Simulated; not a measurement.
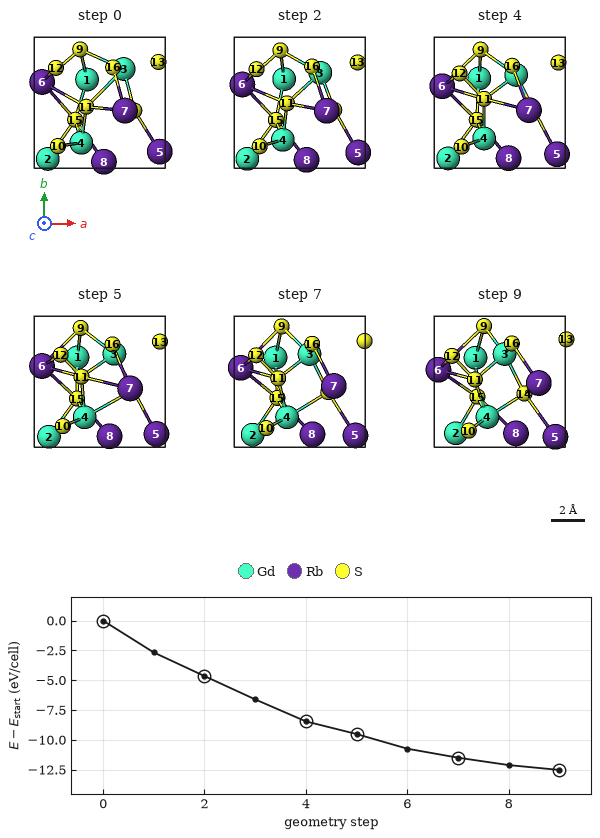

Frames of a relaxation of an amorphous cell of composition RbGdS2 (coarse preliminary run), marked on the history of the run. A ball-and-stick model of the cell of the calculation, seen along the c axis.

These are results of DFT PBE, scalar-relativistic, plane waves, PAW, not measurements. (plane-wave cutoff 420 eV; k-point mesh 1 × 1 × 1; occupations gaussian; smearing width 0.1 eV; collinear spin; atoms relaxed in a fixed cell; force threshold 0.3 eV/Å; at most 10 steps)

Question: Describe the path.

Answer: The relaxation stopped without meeting its thresholds, so the last structure isn't shown to be converged. It used up its limit of 10 steps. The largest move is that of Gd3, 1.30 Å along [−3 −1 1]. Largest moves by element: Gd 1.30 Å, S 1.10 Å, Rb 0.95 Å. The cell doesn't change. Among the contacts that change: Gd4–S14 4.165 → 2.710 Å, Rb7–S12 5.123 → 3.671 Å, Gd1–S11 4.194 → 3.019 Å, Gd1–S12 3.758 → 2.610 Å. New bonds form, among them: Gd1–S11 (4.19 → 3.02 Å), Gd1–S12 (3.76 → 2.61 Å), Gd1–S13 (3.83 → 2.76 Å), Gd4–S14 (4.16 → 2.71 Å). Bond angles that change, for instance: Gd1–S16–Gd3 151.6° → 101.2°, Rb6–S14–Rb7 138.4° → 94.0°, Gd1–S15–Gd2 155.6° → 121.8°. After 9 geometry steps the energy has fallen by 12.519 eV per cell of the calculation. Largest force component: 3 eV/Å at the start, 0.31 eV/Å at the end. Cost: 29 s on 8 threads of Intel(R) Xeon(R) CPU @ 2.60GHz (Ice Lake) (shared host), peak memory 0.82 GiB. From step 0 to 2: Gd3 moves most (0.39 Å), energy −4.648 eV per cell of the calculation. From step 2 to 4: Gd1 moves most (0.39 Å), energy −3.800 eV per cell of the calculation. From step 4 to 5: S11 moves most (0.19 Å), energy −1.061 eV per cell of the calculation. From step 5 to 7: S14 moves most (0.39 Å), energy −1.982 eV per cell of the calculation. From step 7 to 9: Rb7 moves most (0.37 Å), energy −1.028 eV per cell of the calculation.

| step | E − E(0), meV/atom | largest force component, eV/Å |
| --- | --- | --- |
| 0 | 0.00 | 2.9801 |
| 1 | -166.84 | 1.8926 |
| 2 | -290.48 | 1.8769 |
| 3 | -412.69 | 1.6218 |
| 4 | -527.95 | 1.6670 |
| 5 | -594.25 | 1.6258 |
| 6 | -671.03 | 0.8038 |
| 7 | -718.14 | 0.6194 |
| 8 | -756.88 | 0.4550 |
| 9 | -782.41 | 0.3067 |

Limits of the set-up: the periodic images lie only 8.1 Å apart, so the values are limited by the cell's size.
